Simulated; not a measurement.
# SiPdPt3: from a guess to a relaxed structure, part 2 of 3

Aim: relax a trial structure of SiPdPt3 and see where it ends.

DFT PBE, scalar-relativistic, plane waves, PAW.

## 3. Rough relaxation on the coarse mesh

input.yaml

```yaml
crystal:
  lattice:
    - [4.12986884, 0.0, 0.0]
    - [0.0, 4.12986884, 0.0]
    - [0.0, 0.0, 4.12986884]
  atoms:
    - { symbol: Si, position: [0.0, 0.0, 0.0] }
    - { symbol: Pd, position: [0.5, 0.5, 0.5] }
    - { symbol: Pt, position: [0.0, 0.5, 0.5] }
    - { symbol: Pt, position: [0.5, 0.0, 0.5] }
    - { symbol: Pt, position: [0.5, 0.5, 0.0] }
basis:
  ecutwfc: 420
kpoints:
  mp_grid: { grid: [4, 4, 4] }
hamiltonian:
  xc: pbe
scf:
  occupations: { method: gaussian, width: 0.1 }
  lower_state_search: "off"
output:
  forces: true
  stress: true
  eigenvalues: true
relax:
  adjacent_minimum: "off"
  f_tol: 0.04
  max_steps: 70
  cell: { stress_tol: 0.4 }
```

The run is started by

```console
$ dft run input.yaml --threads 1 --pin off --max-ram 2560MiB --backend cpu --events-out ev --progress --plain --runs-dir out
```

Output:

```text
Warning: RAYON_NUM_THREADS=1 ignored (pool sized by the plan → 1); use --threads N
Engine: dft, x86_64-unknown-linux-gnu
Pseudopotentials: kind: paw
Pseudopotential: Si, paw, valence charge 4, recommended cutoff 420 eV (normal), Si.paw
Pseudopotential: Pd, paw, valence charge 18, recommended cutoff 420 eV (normal), Pd.paw
Pseudopotential: Pt, paw, valence charge 18, recommended cutoff 420 eV (normal), Pt.paw
Functional definition: PBE
  parameter kappa = 0.804
  parameter beta = 0.06672455060314922
  exchange = pbe_x(kappa = kappa, mu = beta*pi^2/3)
  correlation = pbe_c(beta = beta)
Crystal: 5 atoms, lattice volume = 70.438 Å³
Basis set: ecut = 420 eV, 1357 PW (Γ), exchange–correlation on 60×60×60 points (8 copies of the dense FFT grid, shifted against one another)
Bands: 46, of which v1, the nominal top of the filled ones, is band 38 counted from 1 (37 counted from 0)
Symmetry: 48 space group operations
Space group: Pm-3m (ITA 221), of the structure as read, at distance tolerance 4.1e-5 Å
k-points: 10 of 64
Non-local potential: Si, projectors of the file, l = 0: 2, l = 1: 2, l = 2: 2
Non-local potential: Pd, projectors of the file, l = 0: 2, l = 1: 2, l = 2: 2, l = 3: 1
Non-local potential: Pt, projectors of the file, l = 0: 3, l = 1: 2, l = 2: 2, l = 3: 1
PAW form: soft (Blöchl's): semilocal exchange-correlation on the pseudo side does not see the compensation charge
PAW one-centre angular grid: Si, 110 points (default); XC on 64 Gauss nodes
PAW one-centre angular grid: Pd, 590 points (default); XC on 64 Gauss nodes
PAW one-centre angular grid: Pt, 590 points (default); XC on 64 Gauss nodes
Initial density: superposition of atomic densities (neutral atoms: chi_scale 0, normalization atom), corrected by the library's trained network
Initial wavefunctions: pseudopotential atomic-orbital guess
Functional: x = pbe(κ = 0.804, μ = 0.2195149727645171), c = pbe(β = 0.06672455060314922)
SCF iter   1: F=—  HF=-45158.582400 eV  |F-HF|=—  |Δ(HF+E_count)|=         —  Δρ=1.32e-2  dr2=5.91e-2  ethr=1.77e-3  ⟨swp⟩=5.9  Hψ=1739  notcnv=0
preconditioner: auto → Kerker (q_TF=auto, 2.763 Å⁻¹)  [metal: Δε(μ)=0.087 eV  Ē_g=8.853 eV  σ=0.100 eV  W_gap=0.45  n_scr=26 (ndim 8)  ℏωp=29.3 eV  f_vac=0.000  D(μ)=5.55/eV (n_scr^D=80)]
SCF iter   2: F=—  HF=-45158.574877 eV  |F-HF|=—  |Δ(HF+E_count)|=   7.52e-3  Δρ=6.61e-3  dr2=1.26e-2  ethr=7.77e-5  ⟨swp⟩=1.0  Hψ=540  notcnv=0  defer=2
SCF iter   3: F=—  HF=-45158.572101 eV  |F-HF|=—  |Δ(HF+E_count)|=   2.78e-3  Δρ=8.41e-4  dr2=2.45e-4  ethr=1.65e-5  ⟨swp⟩=2.7  Hψ=702  notcnv=0  defer=3
SCF iter   4: F=—  HF=-45158.572115 eV  |F-HF|=—  |Δ(HF+E_count)|=   1.32e-5  Δρ=1.83e-4  dr2=2.16e-5  ethr=3.22e-7  ⟨swp⟩=2.2  Hψ=826  notcnv=0  defer=3
SCF iter   5: F=—  HF=-45158.572281 eV  |F-HF|=—  |Δ(HF+E_count)|=   1.66e-4  Δρ=6.56e-5  dr2=3.19e-6  ethr=2.84e-8  ⟨swp⟩=1.2  Hψ=447  notcnv=0  defer=3
SCF iter   6: F=—  HF=-45158.572281 eV  |F-HF|=—  |Δ(HF+E_count)|=   8.01e-8  Δρ=1.53e-5  dr2=2.51e-7  ethr=4.19e-9  ⟨swp⟩=2.0  Hψ=656  notcnv=0  defer=3
SCF iter   7: F=-45158.572281 eV  HF=-45158.572281 eV  |F-HF|=2.64e-9  |Δ(HF+E_count)|=   1.74e-8  Δρ=3.96e-6  dr2=9.10e-9  ethr=1.32e-10  ⟨swp⟩=8.1  Hψ=1734  notcnv=0
SCF 1 converged in 7 iterations: F = -45158.572281 eV  dr2 = 9.10e-9
relax step   1: F+E_penalty+E_count = -45158.57228109 eV  Δ(F+E_penalty+E_count) = +0.000e0 eV  max|allowed force component| = 4.132e-28 eV/Å  Δτ_max = 0.0000 Å  P = +142.463 GPa  Ω = 70.438 Å³  (7 SCF iters, dr2 threshold 1.00e-7 eV, accepted)
Crystal: 5 atoms, lattice volume = 81.250 Å³
Basis set: ecut = 420 eV, 1575 PW (Γ), exchange–correlation on 60×60×60 points (8 copies of the dense FFT grid, shifted against one another)
Initial density: handed on by an earlier stage of this run
Initial wavefunctions: those handed on with the density
iter 1 solved again at ethr=3.13e-4 eV; its pass at ethr=3.10e-3 eV (dr2=2.38e-1 eV) is discarded
SCF iter   1: F=—  HF=-45165.527979 eV  |F-HF|=—  |Δ(HF+E_count)|=         —  Δρ=1.44e-2  dr2=2.39e-1  ethr=3.13e-4  ⟨swp⟩=1.3  Hψ=2357  notcnv=0
preconditioner: auto → Kerker (q_TF=auto, 2.698 Å⁻¹)  [metal: Δε(μ)=0.139 eV  Ē_g=7.803 eV  σ=0.100 eV  W_gap=0.50  n_scr=26 (ndim 8)  ℏωp=27.3 eV  f_vac=0.000  D(μ)=4.20/eV (n_scr^D=32)]
SCF iter   2: F=—  HF=-45165.495581 eV  |F-HF|=—  |Δ(HF+E_count)|=   3.24e-2  Δρ=8.17e-3  dr2=1.22e-1  ethr=3.13e-4  ⟨swp⟩=1.0  Hψ=460  notcnv=0
preconditioner: auto → Resta (q_TF=auto, 2.698 Å⁻¹)  ε∞=13.4  [insulator: Δε(μ)=0.150 eV  Ē_g=7.773 eV  σ=0.100 eV  W_gap=0.51  n_scr=26 (ndim 8)  ℏωp=27.3 eV  f_vac=0.000  D(μ)=4.14/eV (n_scr^D=32)  ε∞_Penn≈13.4]
SCF iter   3: F=—  HF=-45165.467363 eV  |F-HF|=—  |Δ(HF+E_count)|=   2.82e-2  Δρ=1.61e-3  dr2=5.15e-3  ethr=1.60e-4  ⟨swp⟩=1.6  Hψ=484  notcnv=0
SCF iter   4: F=—  HF=-45165.465974 eV  |F-HF|=—  |Δ(HF+E_count)|=   1.39e-3  Δρ=5.83e-4  dr2=3.57e-4  ethr=6.78e-6  ⟨swp⟩=2.6  Hψ=787  notcnv=0
SCF iter   5: F=—  HF=-45165.466035 eV  |F-HF|=—  |Δ(HF+E_count)|=   6.07e-5  Δρ=9.83e-5  dr2=8.27e-6  ethr=4.70e-7  ⟨swp⟩=2.2  Hψ=616  notcnv=0
SCF iter   6: F=—  HF=-45165.466036 eV  |F-HF|=—  |Δ(HF+E_count)|=   8.32e-7  Δρ=2.71e-5  dr2=7.35e-7  ethr=1.09e-8  ⟨swp⟩=2.3  Hψ=673  notcnv=0
SCF iter   7: F=-45165.466036 eV  HF=-45165.466036 eV  |F-HF|=3.91e-9  |Δ(HF+E_count)|=   2.87e-8  Δρ=7.95e-6  dr2=5.34e-8  ethr=6.58e-10  ⟨swp⟩=6.6  Hψ=1647  notcnv=0
SCF 2 converged in 7 iterations: F = -45165.466036 eV  dr2 = 5.34e-8
relax step   2: F+E_penalty+E_count = -45165.46603557 eV  Δ(F+E_penalty+E_count) = -6.894e0 eV  max|allowed force component| = 2.569e-29 eV/Å  Δτ_max = 0.0000 Å  P = +69.666 GPa  Ω = 81.250 Å³  energy of the carried Pulay correction = -9.276e-3 eV  (7 SCF iters, dr2 threshold 5.00e-7 eV, accepted)
Crystal: 5 atoms, lattice volume = 93.025 Å³
Basis set: ecut = 420 eV, 1839 PW (Γ), exchange–correlation on 60×60×60 points (8 copies of the dense FFT grid, shifted against one another)
iter 1 solved again at ethr=3.11e-4 eV; its pass at ethr=3.10e-3 eV (dr2=2.37e-1 eV) is discarded
SCF iter   1: F=—  HF=-45168.930967 eV  |F-HF|=—  |Δ(HF+E_count)|=         —  Δρ=1.12e-2  dr2=2.38e-1  ethr=3.11e-4  ⟨swp⟩=1.1  Hψ=2340  notcnv=0
preconditioner: auto → Resta (q_TF=auto, 2.638 Å⁻¹)  ε∞=15.0  [insulator: Δε(μ)=0.187 eV  Ē_g=6.832 eV  σ=0.100 eV  W_gap=0.55  n_scr=26 (ndim 8)  ℏωp=25.5 eV  f_vac=0.000  D(μ)=4.17/eV (n_scr^D=32)  ε∞_Penn≈15.0]
SCF iter   2: F=—  HF=-45168.901764 eV  |F-HF|=—  |Δ(HF+E_count)|=   2.92e-2  Δρ=6.64e-3  dr2=1.04e-1  ethr=3.11e-4  ⟨swp⟩=1.0  Hψ=460  notcnv=0
SCF iter   3: F=—  HF=-45168.879489 eV  |F-HF|=—  |Δ(HF+E_count)|=   2.23e-2  Δρ=9.42e-4  dr2=9.89e-4  ethr=1.36e-4  ⟨swp⟩=1.8  Hψ=482  notcnv=0
SCF iter   4: F=—  HF=-45168.879380 eV  |F-HF|=—  |Δ(HF+E_count)|=   1.09e-4  Δρ=3.01e-4  dr2=1.07e-4  ethr=1.30e-6  ⟨swp⟩=2.0  Hψ=715  notcnv=0
SCF iter   5: F=—  HF=-45168.879421 eV  |F-HF|=—  |Δ(HF+E_count)|=   4.10e-5  Δρ=8.18e-5  dr2=7.15e-6  ethr=1.41e-7  ⟨swp⟩=2.5  Hψ=651  notcnv=0
SCF iter   6: F=—  HF=-45168.879422 eV  |F-HF|=—  |Δ(HF+E_count)|=   9.70e-7  Δρ=2.66e-5  dr2=9.31e-7  ethr=9.41e-9  ⟨swp⟩=2.0  Hψ=631  notcnv=0
SCF iter   7: F=-45168.879422 eV  HF=-45168.879422 eV  |F-HF|=1.19e-8  |Δ(HF+E_count)|=   8.86e-8  Δρ=6.29e-6  dr2=4.21e-8  ethr=6.58e-10  ⟨swp⟩=7.1  Hψ=1606  notcnv=0
SCF 3 converged in 7 iterations: F = -45168.879422 eV  dr2 = 4.21e-8
relax step   3: F+E_penalty+E_count = -45168.87942245 eV  Δ(F+E_penalty+E_count) = -3.413e0 eV  max|allowed force component| = 1.526e-29 eV/Å  Δτ_max = 0.0000 Å  P = +27.825 GPa  Ω = 93.025 Å³  energy of the carried Pulay correction = -1.800e-2 eV  (7 SCF iters, dr2 threshold 5.00e-7 eV, accepted)
[... 13 lines left out ...]
relax step   4: F+E_penalty+E_count = -45169.90845493 eV  Δ(F+E_penalty+E_count) = -1.029e0 eV  max|allowed force component| = 2.598e-29 eV/Å  Δτ_max = 0.0000 Å  P = +7.152 GPa  Ω = 102.916 Å³  energy of the carried Pulay correction = -2.442e-2 eV  (7 SCF iters, dr2 threshold 5.00e-7 eV, accepted)
[... 11 lines left out ...]
relax step   5: F+E_penalty+E_count = -45170.00254220 eV  Δ(F+E_penalty+E_count) = -9.409e-2 eV  max|allowed force component| = 1.067e-29 eV/Å  Δτ_max = 0.0000 Å  P = -0.762 GPa  Ω = 107.946 Å³  energy of the carried Pulay correction = -2.743e-2 eV  (6 SCF iters, dr2 threshold 5.00e-7 eV, accepted)
[... 12 lines left out ...]
relax step   6: F+E_penalty+E_count = -45170.00408618 eV  Δ(F+E_penalty+E_count) = -1.544e-3 eV  max|allowed force component| = 1.588e-29 eV/Å  Δτ_max = 0.0000 Å  P = +0.014 GPa  Ω = 107.418 Å³  energy of the carried Pulay correction = -2.712e-2 eV  (6 SCF iters, dr2 threshold 5.00e-7 eV, accepted)
[... 11 lines left out ...]
relax step   7: F+E_penalty+E_count = -45170.25400145 eV  Δ(F+E_penalty+E_count) = -2.499e-1 eV  max|allowed force component| = 3.020e-29 eV/Å  Δτ_max = 0.0000 Å  P = +4.342 GPa  Ω = 107.418 Å³  stress off target by 4.34e0 GPa  SCF on the basis re-selected at this cell (its energy is not comparable with the rows above)  (6 SCF iters)
[... 12 lines left out ...]
relax step   8: F+E_penalty+E_count = -45170.30479617 eV  Δ(F+E_penalty+E_count) = -5.079e-2 eV  max|allowed force component| = 4.495e-29 eV/Å  Δτ_max = 0.0000 Å  P = +1.312 GPa  Ω = 110.404 Å³  energy of the carried Pulay correction = -1.097e-3 eV  (6 SCF iters, dr2 threshold 5.00e-7 eV, accepted)
[... 11 lines left out ...]
relax step   9: F+E_penalty+E_count = -45170.31009699 eV  Δ(F+E_penalty+E_count) = -5.301e-3 eV  max|allowed force component| = 4.794e-29 eV/Å  Δτ_max = 0.0000 Å  P = +0.057 GPa  Ω = 111.800 Å³  energy of the carried Pulay correction = -1.689e-3 eV  (6 SCF iters, dr2 threshold 5.00e-7 eV, accepted)
Basis set: ecut = 420 eV, 2109 PW (Γ), exchange–correlation on 72×72×72 points (8 copies of the dense FFT grid, shifted against one another)
iter 1 solved again at ethr=8.92e-8 eV; its pass at ethr=3.10e-3 eV (dr2=6.78e-5 eV) is discarded
SCF iter   1: F=—  HF=-45170.311178 eV  |F-HF|=—  |Δ(HF+E_count)|=         —  Δρ=1.81e-4  dr2=2.18e-6  ethr=8.92e-8  ⟨swp⟩=3.0  Hψ=2768  notcnv=0
preconditioner: auto → Resta (q_TF=auto, 2.558 Å⁻¹)  ε∞=17.9  [insulator: Δε(μ)=0.106 eV  Ē_g=5.666 eV  σ=0.100 eV  W_gap=0.52  n_scr=26 (ndim 8)  ℏωp=23.3 eV  f_vac=0.000  D(μ)=7.03/eV (n_scr^D=80)  ε∞_Penn≈17.9]
SCF iter   2: F=—  HF=-45170.311348 eV  |F-HF|=—  |Δ(HF+E_count)|=   1.70e-4  Δρ=9.16e-5  dr2=5.56e-7  ethr=2.87e-9  ⟨swp⟩=2.3  Hψ=829  notcnv=0
SCF iter   3: F=—  HF=-45170.311404 eV  |F-HF|=—  |Δ(HF+E_count)|=   5.57e-5  Δρ=5.32e-6  dr2=7.72e-9  ethr=7.32e-10  ⟨swp⟩=3.0  Hψ=842  notcnv=0
iter 4 did not close the SCF: its close was put off for the readings that it lacked (scf_convergence_deferred on its scf_iter line)
SCF iter   4: F=-45170.311404 eV  HF=-45170.311404 eV  |F-HF|=7.42e-10  |Δ(HF+E_count)|=   1.33e-7  Δρ=9.91e-7  dr2=1.29e-9  ethr=1.02e-11  ⟨swp⟩=2.1  Hψ=818  notcnv=0
iter 5 did not close the SCF: its close was put off for the readings that it lacked (scf_convergence_deferred on its scf_iter line)
SCF iter   5: F=-45170.311404 eV  HF=-45170.311404 eV  |F-HF|=1.31e-10  |Δ(HF+E_count)|=  7.42e-10  Δρ=3.81e-7  dr2=2.72e-10  ethr=1.70e-12  ⟨swp⟩=1.9  Hψ=560  notcnv=0
SCF iter   6: F=-45170.311404 eV  HF=-45170.311404 eV  |F-HF|=0.00e0  |Δ(HF+E_count)|=  1.60e-10  Δρ=8.97e-8  dr2=1.41e-11  ethr=1.00e-12  ⟨swp⟩=2.0  Hψ=1187  notcnv=0
SCF 10 converged in 6 iterations: F = -45170.311404 eV  dr2 = 1.41e-11
relax step  10: F+E_penalty+E_count = -45170.31140394 eV  Δ(F+E_penalty+E_count) = -1.307e-3 eV  max|allowed force component| = 2.313e-29 eV/Å  Δτ_max = 0.0000 Å  P = +0.025 GPa  Ω = 111.800 Å³  stress off target by 2.46e-2 GPa  SCF on the basis re-selected at this cell (its energy is not comparable with the rows above)  (6 SCF iters)
basis re-selected at this cell: Δ(F+E_penalty+E_count) = -1.307e-3 eV, ΔP = -0.032 GPa vs the last step (what re-selecting the basis moved, of the pressure what is left beyond the Pulay correction that the steps carried, after the strain that the cell walked since its last selection, with what the two solves' SCF thresholds leave and, on support functions, any second-order correction that the steps lacked; it is no measure of the basis error at this ecutwfc). The dense FFT grid was sized anew with the basis: this SCF ran on 36×36×36 points, the steps before it on 32×32×32, so part of this shift can come from that change (see relax.cell in the input reference). This SCF's stress stands 2.46e-2 GPa from its target on what of the cell is left free (relax.cell.stress_tol is 4.00e-1 GPa) and its largest allowed force component is 2.31e-29 eV/Å (relax.f_tol is 4.00e-2 eV/Å): within both
SCF converged after 6 iterations
Free energy (F): -45170.311404 eV
Harris-Foulkes:  -45170.311404 eV  (|F-HF|=0.00e0)
Internal energy: -45170.276256 eV  (E = F + TS)
E sigma→0 (E₀):  -45170.293830 eV
Entropy (-TS):   -0.035148 eV (-7.030 meV/atom)
Fermi energy:    11.564597 eV
--- Per-component energies (eV) ---
  E_band       = -1221.615050
  E_kinetic    = 2460.556171
  E_local      = -11362.518120  (includes V_loc(G=0)·N_el)
  E_nonlocal   = 848.241668
  E_hartree    = 4594.365788
  E_xc         = -1000.888381
  E_vxc        = -1155.134580  (∫ρ·V_xc dr)
  E_paw        = -32626.700704  (= ΣΔE_a)
  E_vpaw       = -1201.492219  (= ΣTr[D̂ρ^β])
  E_aug_tail   = 0.000796  (compensation charges beyond the density's cutoff)
  E_ewald      = -8083.333474
  E_smearing   = -0.035148  (= −TS)
  E_closure    = -0.000000  (closes the sum)
  Σ components = -45170.311404   (vs F -45170.311404, Δ=0.00e0)
--- Forces (eV/Å), atoms counted from 1 ---
  atom   1  Si     0.00000000    -0.00000000     0.00000000
  atom   2  Pd     0.00000000     0.00000000    -0.00000000
  atom   3  Pt    -0.00000000     0.00000000     0.00000000
  atom   4  Pt     0.00000000     0.00000000     0.00000000
  atom   5  Pt    -0.00000000    -0.00000000    -0.00000000
  max |Σ_I F_I| component: 2.11e-29 eV/Å
--- Stress (GPa, compression-positive) ---
        0.024617      -0.000000       0.000000
       -0.000000       0.024617       0.000000
        0.000000       0.000000       0.024617
  P = ⅓ Tr σ = 0.0246 GPa (0.246 kbar)
--- Band table (eV; the first three rows and the last of 10) ---
  k-point 0: bands = ["-85.6840", "-85.6824", "-85.6824", "-73.3606", "-40.4264", "-40.4264", "-40.4264", "-39.7824", "-39.7824", "-39.7824", "-39.7768", "-39.7768", "-39.7768", "-38.9542", "-38.9542", "-38.9542", "3.6893", "5.4891", "5.4891", "5.9885", "6.3257", "6.3257", "6.3257", "9.0501", "9.0501", "10.1778", "10.1778", "10.1778", "10.4823", "10.8842", "10.8842", "10.8842", "11.1637", "11.2510", "11.2510", "11.2510", "11.6447", "11.6447", "11.6447", "12.1546", "12.1546", "15.8178", "15.8178", "15.8178", "16.5416", "16.5416"]
  k-point 1: bands = ["-85.6838", "-85.6826", "-85.6824", "-73.3608", "-40.4259", "-40.4259", "-40.3529", "-39.7843", "-39.7814", "-39.7814", "-39.7774", "-39.7774", "-39.7769", "-39.0353", "-38.9554", "-38.9554", "4.0466", "5.5027", "5.6237", "6.3522", "6.4661", "6.5957", "6.5957", "8.5700", "9.3319", "9.7849", "9.7849", "9.7951", "10.1183", "10.1718", "10.1718", "10.8846", "10.9368", "11.2819", "11.4295", "11.4295", "11.6465", "11.9185", "12.0969", "12.3149", "12.3149", "14.4998", "15.7826", "15.7826", "16.6125", "18.1832"]
  k-point 2: bands = ["-85.6835", "-85.6829", "-85.6824", "-73.3610", "-40.4255", "-40.4255", "-40.2684", "-39.7874", "-39.7797", "-39.7797", "-39.7786", "-39.7786", "-39.7769", "-39.1261", "-38.9566", "-38.9566", "4.6559", "5.2559", "5.5161", "6.3793", "6.9620", "6.9620", "7.5569", "8.8080", "8.9187", "9.2860", "9.2860", "9.7801", "9.7801", "9.8150", "10.0585", "10.3880", "10.4919", "10.8621", "10.8849", "11.3503", "11.3503", "11.6484", "12.0500", "13.2964", "13.2964", "15.0434", "15.0773", "15.0773", "16.9865", "16.9871"]
  k-point 9: bands = ["-85.6829", "-85.6829", "-85.6829", "-73.3619", "-40.2864", "-40.2594", "-40.2594", "-39.7900", "-39.7900", "-39.7900", "-39.7673", "-39.7673", "-39.7673", "-39.1339", "-39.1339", "-39.1339", "4.9903", "7.6139", "7.6139", "7.6139", "7.9539", "7.9539", "7.9539", "8.0572", "8.0572", "9.4676", "9.4676", "9.4676", "9.5010", "9.5010", "9.5010", "10.1892", "10.4181", "10.5219", "10.5219", "10.9246", "10.9246", "10.9246", "10.9398", "10.9398", "10.9398", "12.4469", "12.4469", "12.4469", "19.3723", "19.3723"]
--- Relaxed structure (8 steps of the walk, 8 accepted, 2 SCFs on fresh bases) ---
  F+E_penalty+E_count = -45170.31140394 eV   max|allowed force component| = 2.313e-29 eV/Å   (the final SCF, on the basis selected at the relaxed cell)
  cell:  # Å, volume = 111.8003 Å³
    - [4.817417609763261, 1.57083661089084e-33, -1.6049416203226963e-33]
    - [-2.537813937135263e-33, 4.817417609763261, 2.5679065925163143e-34]
    - [-2.6321042573292222e-33, 2.5679065925163143e-34, 4.817417609763261]
  atoms:
    - { symbol: Si, position: [3.5752861601737535e-34, -8.705044563876878e-35, 9.326833461358661e-36] }
    - { symbol: Pd, position: [0.5, 0.5, 0.5] }
    - { symbol: Pt, position: [-1.5544722435610258e-35, 0.5, 0.5] }
    - { symbol: Pt, position: [0.5, -8.705044563913464e-35, 0.5] }
    - { symbol: Pt, position: [0.5, 0.5, 9.3268334612809e-36] }
```

Wall time 14 s (1 thread of Intel Xeon 6975P-C (Granite Rapids), shared host); peak memory 0.47 GiB.

Step by step:

| step | E - E(step 1) (eV/cell) | largest force component (eV/Å) | pressure (GPa) | volume (Å³) |
| --- | --- | --- | --- | --- |
| 1 | 0.0000 | 0.0000 | 142.46 | 70.44 |
| 2 | -6.8938 | 0.0000 | 69.67 | 81.25 |
| 3 | -10.3071 | 0.0000 | 27.82 | 93.03 |
| 4 | -11.3362 | 0.0000 | 7.15 | 102.92 |
| 5 | -11.4303 | 0.0000 | -0.76 | 107.95 |
| 6 | -11.4318 | 0.0000 | 0.01 | 107.42 |
| 7 | -11.6817 | 0.0000 | 4.34 | 107.42 |
| 8 | -11.7325 | 0.0000 | 1.31 | 110.40 |
| 9 | -11.7378 | 0.0000 | 0.06 | 111.80 |
| 10 | -11.7391 | 0.0000 | 0.02 | 111.80 |

Step 1 is the start. Steps 7, 10 each repeat the geometry before them on a plane-wave basis chosen anew, so the energy can jump there without any move.

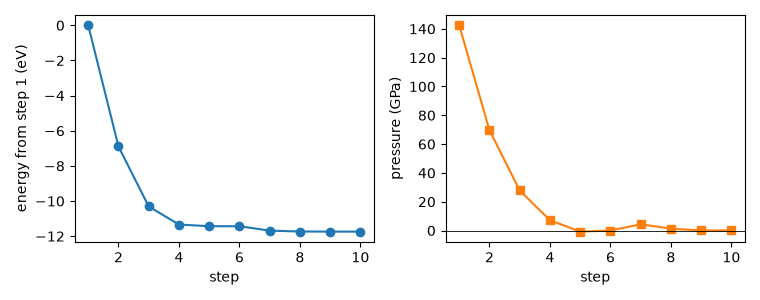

Energy and pressure along the relaxation.

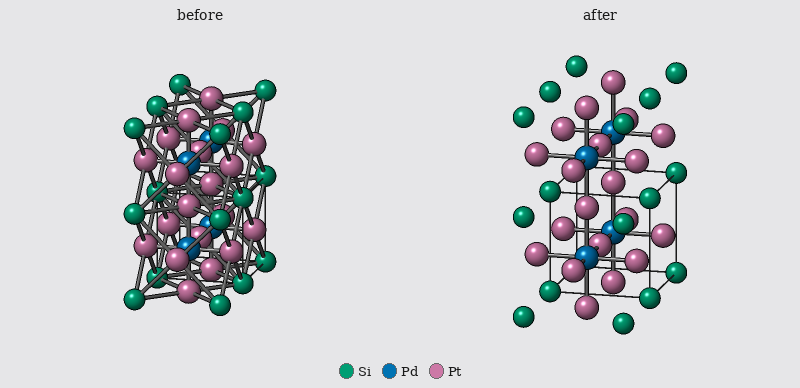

The structure before (left) and after (right) the relaxation, drawn at the same scale.

|  | before | after | change |
| --- | --- | --- | --- |
| a (Å) | 4.130 | 4.817 | +16.6 % |
| b (Å) | 4.130 | 4.817 | +16.6 % |
| c (Å) | 4.130 | 4.817 | +16.6 % |
| volume (Å³/atom) | 14.09 | 22.36 | +58.7 % |
| shortest distance (Å) | 2.065 | 2.409 | +16.6 % |
| space group (0.01 Å) | Pm-3m | Pm-3m | same |

The run keeps the 48 symmetry operations of the start, so it could not have lowered the symmetry.

[end of part 2 of 3]
